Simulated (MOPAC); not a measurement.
# AM1 run of GeH2OF2 (SMILES [OH][GeH]([F])[F])

What is the adiabatic ionisation energy of GeH2OF2 at AM1? 

Program for the calculation: MOPAC 23.2.5.

1 further run of the same task is left out (set aside as unsound or not needed).

## Step 1: The structure to begin with

GeH2OF2 has 6 atoms, charge 0, and is taken as a singlet. As SMILES, `[OH][GeH]([F])[F]`. All atoms were displaced at random from a relaxed shape. The run starts from this shape.

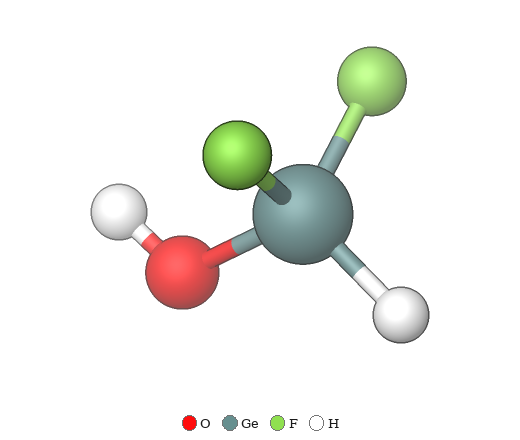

Viewed from a chosen angle; oxygen red, germanium teal, fluorine green, hydrogen white.

## Step 2: A structure relaxation at AM1

job.mop

```
AM1 GNORM=0.01 GRADIENTS CYCLES=300 PRECISE DISP AUX(PRECISION=6) THREADS=1
job F2GeH2O

O      0.085919     1.055151    -0.914797
Ge     0.083767    -0.101974     0.396520
F      1.052780    -1.454093    -0.032248
F     -1.516551    -0.776344     0.566074
H     -0.202555     0.699301    -1.741180
H      0.550468     0.526284     1.686191
```

Command:

```bash
$ mopac job.mop
```

job.out:

```text
MOPAC v23.2.5
AM1 CALCULATION RESULTS
[...]
 *  GNORM      - EXIT WHEN GRADIENT NORM DROPS BELOW 0.010
[...]
           Empirical Formula: H2 O Ge F2  =     6 atoms
      MOLECULAR POINT GROUP   :   C1
[...]
 CYCLE:     1 TIME:   0.000 TIME LEFT:  2.00D  GRAD.:   133.336 HEAT: -193.7231
[...]
 CYCLE:    34 TIME:   0.000 TIME LEFT:  2.00D  GRAD.:     0.005 HEAT: -200.7577
[...]
     SCF FIELD WAS ACHIEVED
[...]
                              SUM =       -200.75769 KCAL/MOL = FINAL HEAT OF FORMATION
          TOTAL ENERGY            =      -1403.50852 EV
          ELECTRONIC ENERGY       =      -2929.83572 EV
          CORE-CORE REPULSION     =       1526.32720 EV
          COSMO AREA              =        100.38 SQUARE ANGSTROMS
          COSMO VOLUME            =         86.78 CUBIC ANGSTROMS
          GRADIENT NORM           =          0.00477          =       0.00195 PER ATOM
          IONIZATION POTENTIAL    =         12.529306 EV
          HOMO LUMO ENERGIES (EV) =        -12.529 -0.167
          NO. OF FILLED LEVELS    =         13
          MOLECULAR WEIGHT        =        128.6020         POINT GROUP:  Cs
[...]
                             CARTESIAN COORDINATES
   1    O        0.064527652     1.035275814    -0.974034302
   2   Ge        0.100059377    -0.103438051     0.493443158
   3    F        0.995369878    -1.424494614    -0.100452843
   4    F       -1.470053361    -0.762086590     0.473209160
   5    H       -0.241227261     0.554259763    -1.732630456
   6    H        0.583480106     0.572532701     1.790415518
           Empirical Formula: H2 O Ge F2  =     6 atoms
      MOLECULAR POINT GROUP   :   Cs
[...]
              NET ATOMIC CHARGES AND DIPOLE CONTRIBUTIONS
  ATOM NO.   TYPE          CHARGE      No. of ELECS.   s-Pop       p-Pop
    1          O          -0.628981        6.6290     1.87930     4.74968
    2         Ge           1.548896        2.4511     0.73336     1.71774
    3          F          -0.499942        7.4999     1.90380     5.59615
    4          F          -0.499942        7.4999     1.90380     5.59615
    5          H           0.213240        0.7868     0.78676
    6          H          -0.133272        1.1333     1.13327
 DIPOLE           X         Y         Z       TOTAL
 POINT-CHG.     1.069     1.555     2.798     3.375
 HYBRID        -0.481    -1.005    -0.908     1.437
 SUM            0.588     0.550     1.890     2.055
[...]
 * JOB ENDED NORMALLY *
[...]
```

It took 0.06 s on 1 thread of Intel Xeon 6975P-C (Granite Rapids), shared host.

Steps, from the record of the run:

```
step  energy from the first frame kept (eV)  largest force (eV/Å)
   0                                 0.0000                4.5227
   2                                -0.2320                0.9279
   4                                -0.2682                0.8314
   6                                -0.2944                0.2108
   8                                -0.3038                0.1042
  10                                -0.3044                0.0293
  12                                -0.3049                0.0468
  14                                -0.3050                0.0091
  16                                -0.3050                0.0093
  18                                -0.3050                0.0022
  20                                -0.3050                0.0019
  22                                -0.3050                0.0006
  24                                -0.3050                0.0010
  26                                -0.3050                0.0006
  28                                -0.3050                0.0012
  30                                -0.3050                0.0012
  32                                -0.3050                0.0003
  33                                -0.3050                0.0001
```

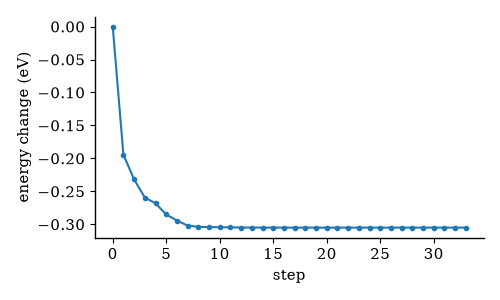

Energy along the run.

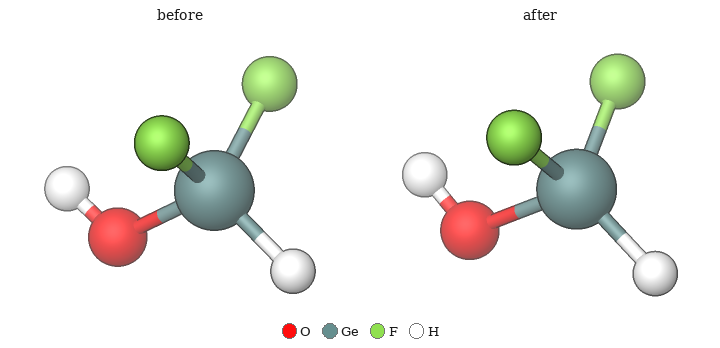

Before and after, at one scale.

After the run. Bond lengths: O1–Ge2 1.858 Å, Ge2–F3 1.703 Å, Ge2–F4 1.703 Å, O1–H5 0.949 Å, Ge2–H6 1.540 Å. Angles: O1–Ge2–F3 102.1°, O1–Ge2–F4 102.1°, F3–Ge2–F4 100.4°, O1–Ge2–H6 113.7°, F3–Ge2–H6 118.0°, F4–Ge2–H6 118.0°, Ge2–O1–H5 109.1°.

## Step 3: The doublet cation: a geometry optimisation at AM1

f2geh2o.mop

```
DOUBLET DISP UHF GNORM=0.05 CHARGE=1 CYCLES=300 AM1 AUX(PRECISION=6) THREADS=1
F2GeH2O

O      0.064528 +1     1.035276 +1    -0.974034 +1
Ge     0.100059 +1    -0.103438 +1     0.493443 +1
F      0.995370 +1    -1.424495 +1    -0.100453 +1
F     -1.470053 +1    -0.762087 +1     0.473209 +1
H     -0.241227 +1     0.554260 +1    -1.732630 +1
H      0.583480 +1     0.572533 +1     1.790416 +1
```

Command:

```bash
$ mopac f2geh2o.mop
```

f2geh2o.out:

```text
MOPAC v23.2.5
AM1 CALCULATION RESULTS
[...]
 *  GNORM      - EXIT WHEN GRADIENT NORM DROPS BELOW 0.050
[...]
           Empirical Formula: H2 O Ge F2  =     6 atoms
      MOLECULAR POINT GROUP   :   Cs
[...]
 CYCLE:     1 TIME:   0.004 TIME LEFT:  2.00D  GRAD.:   140.187 HEAT:  82.32521
[...]
 CYCLE:    49 TIME:   0.000 TIME LEFT:  2.00D  GRAD.:     0.050 HEAT:  47.26169
[...]
     SCF FIELD WAS ACHIEVED
[...]
                              SUM =         47.26169 KCAL/MOL = FINAL HEAT OF FORMATION
          TOTAL ENERGY            =      -1392.75338 EV
          ELECTRONIC ENERGY       =      -2947.63026 EV
          CORE-CORE REPULSION     =       1554.87688 EV
          COSMO AREA              =        101.74 SQUARE ANGSTROMS
          COSMO VOLUME            =         89.01 CUBIC ANGSTROMS
          GRADIENT NORM           =          0.04993          =       0.02038 PER ATOM
          IONIZATION POTENTIAL    =         19.065889 EV
          ALPHA SOMO LUMO (EV)    =        -19.097 -7.001
          BETA  SOMO LUMO (EV)    =        -19.066 -8.740
          NO. OF ALPHA ELECTRONS  =         13
          NO. OF BETA  ELECTRONS  =         12
          MOLECULAR WEIGHT        =        128.6020         POINT GROUP:  C1
[...]
                             CARTESIAN COORDINATES
   1    O        0.015156277     0.888504197    -1.058073399
   2   Ge        0.127204576    -0.179171843     0.669690296
   3    F        0.996567369    -1.297025426    -0.217833165
   4    F       -1.452228513    -0.599295425     0.315255926
   5    H       -0.403002209     0.466477017    -1.826948080
   6    H        0.629006156     0.627605957     1.919225807
           Empirical Formula: H2 O Ge F2  =     6 atoms
      MOLECULAR POINT GROUP   :   C1
[...]
              NET ATOMIC CHARGES AND DIPOLE CONTRIBUTIONS
  ATOM NO.   TYPE          CHARGE      No. of ELECS.   s-Pop       p-Pop
    1          O          -0.114357        6.1144     1.89613     4.21823
    2         Ge           1.682943        2.3171     0.82150     1.49556
    3          F          -0.447762        7.4478     1.89731     5.55046
    4          F          -0.453072        7.4531     1.89762     5.55545
    5          H           0.329573        0.6704     0.67043
    6          H           0.002675        0.9973     0.99733
 DIPOLE           X         Y         Z       TOTAL
 POINT-CHG.     1.368     4.163     1.654     4.684
 HYBRID        -0.640    -1.028    -1.288     1.768
 SUM            0.728     3.136     0.365     3.240
[...]
                    (S**2)  =    0.753144
[...]
 * JOB ENDED NORMALLY *
[...]
```

Run time: 0.08 s. Hardware: 1 thread of Intel Xeon 6975P-C (Granite Rapids), shared host.

The path in brief:

```
step  energy from the first frame kept (eV)  largest force (eV/Å)
   0                                 0.0000                5.1347
   2                                -0.5914                3.2466
   4                                -1.0671                2.0875
   6                                -1.1952                0.4264
   8                                -1.2631                0.5758
  10                                -1.3274                0.6084
  12                                -1.4099                0.3817
  14                                -1.4603                0.3258
  16                                -1.4854                0.6442
  18                                -1.4973                0.5755
  20                                -1.5090                0.1286
  22                                -1.5160                0.1257
  24                                -1.5184                0.0417
  26                                -1.5192                0.0431
  28                                -1.5202                0.0425
  30                                -1.5203                0.0159
  32                                -1.5205                0.0204
  34                                -1.5205                0.0067
  36                                -1.5205                0.0021
  38                                -1.5203                0.0200
  40                                -1.5205                0.0066
  42                                -1.5205                0.0016
  44                                -1.5205                0.0015
  46                                -1.5205                0.0056
  48                                -1.5205                0.0011
```

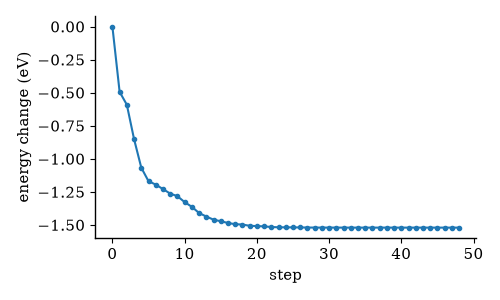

Energy along the run.

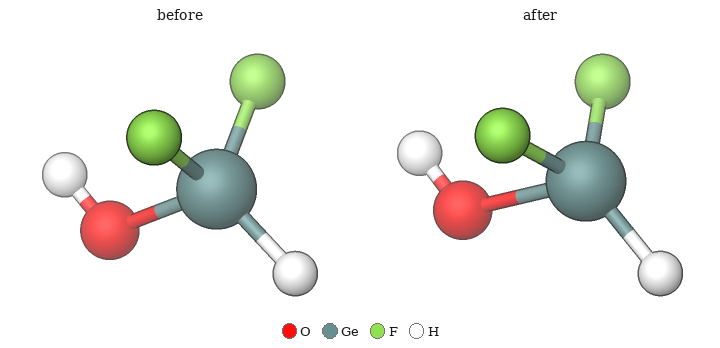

Before and after, at one scale.

After the run. Bond lengths: O1–Ge2 2.034 Å, Ge2–F3 1.671 Å, Ge2–F4 1.672 Å, O1–H5 0.972 Å, Ge2–H6 1.570 Å. Angles: O1–Ge2–F3 85.9°, O1–Ge2–F4 84.3°, F3–Ge2–F4 102.2°, O1–Ge2–H6 115.1°, F3–Ge2–H6 126.9°, F4–Ge2–H6 126.9°, Ge2–O1–H5 117.9°.

## Step 4: Outcome

Level: AM1.

| quantity | value |
| --- | --- |
| run 1, AM1: total energy at the end | -51.57799 Eh |
| run 1, AM1: dipole moment | 2.05 D |
| run 1, AM1: HOMO energy | -12.53 eV |
| run 1, AM1: LUMO energy | -0.17 eV |
| run 1, AM1: HOMO–LUMO gap | 12.36 eV |
| run 1, AM1: heat of formation | -200.8 kcal/mol |
| doublet cation: total energy at the end | -51.18274 Eh |
| doublet cation: HOMO energy (over α and β) | -19.07 eV |
| doublet cation: LUMO energy (over α and β) | -8.74 eV |
| doublet cation: heat of formation | 47.3 kcal/mol |
| doublet cation: ⟨S²⟩ | 0.753 |
| adiabatic ionisation energy (to the doublet cation, no zero-point term) | 10.755 eV |

**Reading.** The adiabatic ionisation energy (to the doublet cation, no zero-point term) is 10.76 eV (248 kcal/mol). The optimisation (run 1, AM1) took 33 steps and changed the energy by -0.305 eV. The optimisation (doublet cation) took 48 steps and changed the energy by -1.520 eV.
